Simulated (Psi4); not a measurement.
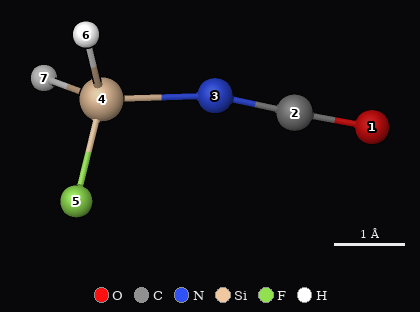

The starting structure (ball-and-stick view, seen at a tilt; atoms are numbered from 1 in the order of the input). Bond lengths as drawn: C–N 1.19 Å, C–O 1.16 Å, F–Si 1.59 Å, H–Si 1.47 to 1.48 Å and N–Si 1.69 Å.

**CH2FNOSi: geometry relaxation (part 1 of 4)**

- system: CH2FNOSi, SMILES O=C=N[SiH2]F
- method: CAM-B3LYP/def2-SVPD, RKS (Psi4 1.11)

The run did not end well. The geometry comes from this level: PBE0-D4/def2-TZVP.

### Log
```
Psi4 1.11 release

gradient() will perform analytic gradient computation.

   => Loading Basis Set <=

    Name: DEF2-SVPD
    Role: ORBITAL
    Keyword: BASIS

         ---------------------------------------------------------
                                   SCF
                              RKS Reference
                        1 Threads,   1525 MiB Core
         ---------------------------------------------------------

  ==> Geometry <==

    Molecular point group: c1
    Full point group: C1

    Geometry (in Angstrom), charge = 0, multiplicity = 1:

       Center              X                  Y                   Z               Mass
    ------------   -----------------  -----------------  -----------------  -----------------
         O           -0.419959198292    -2.725303365267    -0.280777611830    15.994914619570
         C           -0.153059198292    -1.634203365267     0.015122388170    12.000000000000
         N            0.134840801708    -0.523503365267     0.347322388170    14.003074004430
         SI           0.365940801708     1.150996634733     0.460122388170    27.976926534650
         F           -0.266359198292     1.853696634733    -0.819777611830    18.998403162730
         H           -0.336459198292     1.652996634733     1.656022388170     1.007825032230
         H            1.813140801708     1.436296634733     0.474922388170     1.007825032230

  Running in c1 symmetry.

  Rotational constants: A =      0.49466  B =      0.06305  C =      0.05708 [cm^-1]
  Rotational constants: A =  14829.59271  B =   1890.31497  C =   1711.29137 [MHz]
  Nuclear repulsion =  204.922898825379804

  Charge       = 0
  Multiplicity = 1
  Electrons    = 46
  Nalpha       = 23
  Nbeta        = 23

  ==> Algorithm <==

  SCF Algorithm Type is DF.
  DIIS enabled.
  MOM disabled.
  Fractional occupation disabled.
  Guess Type is SAD.
  Energy threshold   = 1.00e-08
  Density threshold  = 1.00e-08
  Integral threshold = 1.00e-12

  ==> Primary Basis <==

  Basis Set: DEF2-SVPD
    Blend: DEF2-SVPD
    Number of shells: 52
    Number of basis functions: 126
    Number of Cartesian functions: 136
    Spherical Harmonics?: true
    Max angular momentum: 2

  ==> DFT Potential <==

   => LibXC <=

    Version 7.1.2

   => Composite Functional: CAM-B3LYP <=

    CAM-B3LYP Hyb-GGA Exchange-Correlation Functional

    Deriv               =              1
    GGA                 =           TRUE
    Meta                =          FALSE

    Exchange Hybrid     =           TRUE
    MP2 Hybrid          =          FALSE

   => Exchange Functionals <=

    0.3500         Becke 88 [omega = 0.3300]
    0.4600   Short-range recipe for B88 functional - erf [omega = 0.3300]

   => Exact (HF) Exchange <=

    0.4600            HF,LR [omega = 0.3300]
    0.1900               HF

   => Correlation Functionals <=

    0.1900   Vosko, Wilk & Nusair (VWN5)
    0.8100   Lee, Yang & Parr

   => LibXC Density Thresholds  <==

    XC_HYB_GGA_XC_CAM_B3LYP:  1.00E-14

   => Molecular Quadrature <=

    Radial Scheme          =       TREUTLER
    Pruning Scheme         =           NONE
    Nuclear Scheme         =       TREUTLER

    Blocking Scheme        =         OCTREE
    BS radius alpha        =              1
    Pruning alpha          =              1
    Radial Points          =             75
    Spherical Points       =            302
    Total Points           =         152723
    Total Blocks           =           1221
    Max Points             =            256
    Max Functions          =            124
    Weights Tolerance      =       1.00E-15

   => Loading Basis Set <=

    Name: (DEF2-SVPD AUX)
    Role: JKFIT
    Keyword: DF_BASIS_SCF

  ==> Integral Setup <==

  DFHelper Memory: AOs need 0.167 GiB; user supplied 0.651 GiB.
  SCF_SUBTYPE=INCORE selected. In-core MEM_DF algorithm will be used.
  Using in-core AOs.

  ==> MemDFJK: Density-Fitted J/K Matrices <==

    J tasked:                   Yes
    K tasked:                   Yes
    wK tasked:                  Yes
    Omega:                3.300E-01
    Memory [MiB]:               667
    Algorithm:                 Core
    Schwarz Cutoff:           1E-12
    Mask sparsity (%):       3.0486
    Fitting Condition:        1E-10

   => Auxiliary Basis Set <=

  Basis Set: (DEF2-SVPD AUX)
    Blend: DEF2-UNIVERSAL-JKFIT
    Number of shells: 150
    Number of basis functions: 470
    Number of Cartesian functions: 563
    Spherical Harmonics?: true
    Max angular momentum: 4

  Cached 100.0% of DFT collocation blocks in 0.466 [GiB].

  Minimum eigenvalue in the overlap matrix is 7.8581234100E-05.
  Reciprocal condition number of the overlap matrix is 1.0006459650E-05.
    Using symmetric orthogonalization.

  ==> Pre-Iterations <==

  SCF Guess: Superposition of Atomic Densities via on-the-fly atomic UHF (no occupation information).

   -------------------------
    Irrep   Nso     Nmo
   -------------------------
     A        126     126
   -------------------------
    Total     126     126
   -------------------------

  ==> Iterations <==

                           Total Energy        Delta E     RMS |[F,P]|

   @DF-RKS iter SAD:  -557.69029187201829   -5.57690e+02   0.00000e+00
   @DF-RKS iter   1:  -558.16646819755408   -4.76176e-01   5.81187e-03 ADIIS/DIIS
   @DF-RKS iter   2:  -558.08666489381039    7.98033e-02   7.00950e-03 ADIIS/DIIS
   @DF-RKS iter   3:  -558.35792559983759   -2.71261e-01   5.94521e-04 ADIIS/DIIS
   @DF-RKS iter   4:  -558.35969330491434   -1.76771e-03   3.07516e-04 ADIIS/DIIS
   @DF-RKS iter   5:  -558.36023048863103   -5.37184e-04   9.60463e-05 DIIS
   @DF-RKS iter   6:  -558.36029443603752   -6.39474e-05   1.26154e-05 DIIS
   @DF-RKS iter   7:  -558.36029552987839   -1.09384e-06   5.66996e-06 DIIS
   @DF-RKS iter   8:  -558.36029570396408   -1.74086e-07   1.51197e-06 DIIS
   @DF-RKS iter   9:  -558.36029572019902   -1.62349e-08   1.95675e-07 DIIS
   @DF-RKS iter  10:  -558.36029572063842   -4.39400e-10   2.77115e-08 DIIS
   @DF-RKS iter  11:  -558.36029572064956   -1.11413e-11   5.03360e-09 DIIS
  Energy and wave function converged.

  ==> Post-Iterations <==

   Electrons on quadrature grid:
      Ntotal   =   45.9999707283 ; deviation = -2.927e-05

    Orbital Energies [Eh]
    ---------------------

    Doubly Occupied:

       1A    -66.282881     2A    -24.780448     3A    -19.280430
       4A    -14.434463     5A    -10.431156     6A     -5.439131
       7A     -3.804509     8A     -3.801885     9A     -3.799483
      10A     -1.271776    11A     -1.202289    12A     -1.033325
      13A     -0.728009    14A     -0.607853    15A     -0.589921
      16A     -0.568878    17A     -0.567103    18A     -0.542842
      19A     -0.541338    20A     -0.492582    21A     -0.443341
      22A     -0.398871    23A     -0.381239

    Virtual:

      24A      0.022413    25A      0.031485    26A      0.057668
      27A      0.061431    28A      0.075368    29A      0.101573
      30A      0.116904    31A      0.120719    32A      0.130029
      33A      0.134062    34A      0.145810    35A      0.166704
      36A      0.178239    37A      0.190830    38A      0.207452
      39A      0.213906    40A      0.226048    41A      0.243911
      42A      0.257343    43A      0.260849    44A      0.273768
      45A      0.284506    46A      0.323832    47A      0.326868
      48A      0.345400    49A      0.348238    50A      0.358867
      51A      0.368895    52A      0.386461    53A      0.404584
      54A      0.438483    55A      0.475934    56A      0.492801
      57A      0.507428    58A      0.529605    59A      0.542035
      60A      0.547323    61A      0.567380    62A      0.581482
      63A      0.599864    64A      0.601787    65A      0.628373
      66A      0.650115    67A      0.662701    68A      0.668737
      69A      0.677022    70A      0.688366    71A      0.694775
      72A      0.704539    73A      0.745599    74A      0.768600
      75A      0.769158    76A      0.827150    77A      0.863658
      78A      0.914996    79A      0.918284    80A      0.934126
      81A      0.942681    82A      1.042301    83A      1.049368
      84A      1.097509    85A      1.124160    86A      1.134989
      87A      1.176257    88A      1.313875    89A      1.319334
      90A      1.368349    91A      1.458698    92A      1.508116
      93A      1.542777    94A      1.566978    95A      1.596968
      96A      1.640141    97A      1.749536    98A      1.763228
      99A      1.786560   100A      1.817791   101A      1.820095
     102A      1.841026   103A      1.853979   104A      1.919044
     105A      1.958217   106A      1.977984   107A      1.990413
     108A      2.151626   109A      2.177917   110A      2.346728
     111A      2.476732   112A      2.489176   113A      2.660368
     114A      2.704785   115A      2.891706   116A      2.893038
     117A      2.961875   118A      3.399979   119A      3.404215
     120A      3.423358   121A      3.449482   122A      3.524629
     123A      3.539236   124A      3.564295   125A      3.668550
     126A      4.063743

    Final Occupation by Irrep:
              A
    DOCC [    23 ]
    NA   [    23 ]
    NB   [    23 ]

  @DF-RKS Final Energy:  -558.36029572064956

   => Energetics <=

    Nuclear Repulsion Energy =            204.9228988253798036
    One-Electron Energy =               -1176.4698278309126636
    Two-Electron Energy =                 452.7669545534160989
    DFT Exchange-Correlation Energy =     -39.5803212685327281
    Empirical Dispersion Energy =           0.0000000000000000
    VV10 Nonlocal Energy =                  0.0000000000000000
    Total Energy =                       -558.3602957206495603

Computation Completed

Properties will be evaluated at   0.000000,   0.000000,   0.000000 [a0]

Properties computed using the SCF density matrix

 Multipole Moments:

 ------------------------------------------------------------------------------------
     Multipole            Electronic (a.u.)      Nuclear  (a.u.)        Total (a.u.)
 ------------------------------------------------------------------------------------

 L = 1.  Multiply by 2.5417464519 to convert [e a0] to [Debye]
 Dipole X            :         -1.3053971            1.6411834            0.3357864
 Dipole Y            :         -0.7133308            1.1609442            0.4476134
 Dipole Z            :         -2.2474422            2.7787097            0.5312675
 Magnitude           :                                                    0.7715928

 ------------------------------------------------------------------------------------

	total time  =         13 seconds =       0.22 minutes

         ------------------------------------------------------------
                                   SCF GRAD
         ------------------------------------------------------------

  ==> Geometry <==

    Molecular point group: c1
    Full point group: C1

    Geometry (in Angstrom), charge = 0, multiplicity = 1:

       Center              X                  Y                   Z               Mass
    ------------   -----------------  -----------------  -----------------  -----------------
         O           -0.419959198292    -2.725303365267    -0.280777611830    15.994914619570
         C           -0.153059198292    -1.634203365267     0.015122388170    12.000000000000
         N            0.134840801708    -0.523503365267     0.347322388170    14.003074004430
         SI           0.365940801708     1.150996634733     0.460122388170    27.976926534650
         F           -0.266359198292     1.853696634733    -0.819777611830    18.998403162730
         H           -0.336459198292     1.652996634733     1.656022388170     1.007825032230
         H            1.813140801708     1.436296634733     0.474922388170     1.007825032230

  Nuclear repulsion =  204.922898825379804

  ==> Basis Set <==

  Basis Set: DEF2-SVPD
    Blend: DEF2-SVPD
    Number of shells: 52
    Number of basis functions: 126
    Number of Cartesian functions: 136
    Spherical Harmonics?: true
    Max angular momentum: 2

  ==> DFJKGrad: Density-Fitted SCF Gradients <==

    Gradient:                    1
    J tasked:                  Yes
    K tasked:                  Yes
    wK tasked:                 Yes
    Omega:               3.300E-01
    Integrals threads:           1
    Memory [MiB]:             1144
    Schwarz Cutoff:          1E-12
    Fitting Condition:       1E-10

   => Auxiliary Basis Set <=

  Basis Set: (DEF2-SVPD AUX)
    Blend: DEF2-UNIVERSAL-JKFIT
    Number of shells: 150
    Number of basis functions: 470
    Number of Cartesian functions: 563
    Spherical Harmonics?: true
    Max angular momentum: 4

   => Molecular Quadrature <=

    Radial Scheme          =       TREUTLER
    Pruning Scheme         =           NONE
    Nuclear Scheme         =       TREUTLER

    Blocking Scheme        =         OCTREE
    BS radius alpha        =              1
    Pruning alpha          =              1
    Radial Points          =             75
    Spherical Points       =            302
    Total Points           =         152723
    Total Blocks           =           1221
    Max Points             =            256
    Max Functions          =            124
    Weights Tolerance      =       1.00E-15

  -Total Gradient:
     Atom            X                  Y                   Z
    ------   -----------------  -----------------  -----------------
       1        0.001414773480     0.005613466531     0.001602480448
       2        0.000237306116     0.002262739080    -0.000004942961
       3        0.000220871961     0.002426072591    -0.000067566714
       4       -0.012561063936     0.002613488002    -0.023275774819
       5        0.010674026106    -0.011889940074     0.021595523225
       6        0.000447669780    -0.000593913516    -0.000026416080
       7       -0.000306497515    -0.000506440119     0.000407724152

	total time  =          3 seconds =       0.05 minutes

    			-----------------------------------------

    			 OPTKING 3.0: for geometry optimizations

    			        with contributions from

    			-----------------------------------------

	                            ===> Fragment 1 <==

	 Z (Atomic Numbers)          Masses                          Geom
	       8.000000            15.994915         -0.79360787 -5.15007697 -0.53059279
	       6.000000            12.000000         -0.28923997 -3.08819679  0.02857717
	       7.000000            14.003074          0.25481219 -0.98927799  0.65634419
	      14.000000            27.976927          0.69152789  2.17506841  0.86950530
	       9.000000            18.998403         -0.50334594  3.50297896 -1.54915517
	       1.000000             1.007825         -0.63581574  3.12371093  3.12942877
	       1.000000             1.007825          3.42633954  2.71420727  0.89747324
```

Time and hardware: the Psi4 run behind this (7 atoms in its input) lasted 13 min of wall time on one thread of AMD EPYC 7R43 (Zen 3). The command was `psi4 -i calc.in -o calc.out -n 1`. The host was shared with other jobs.
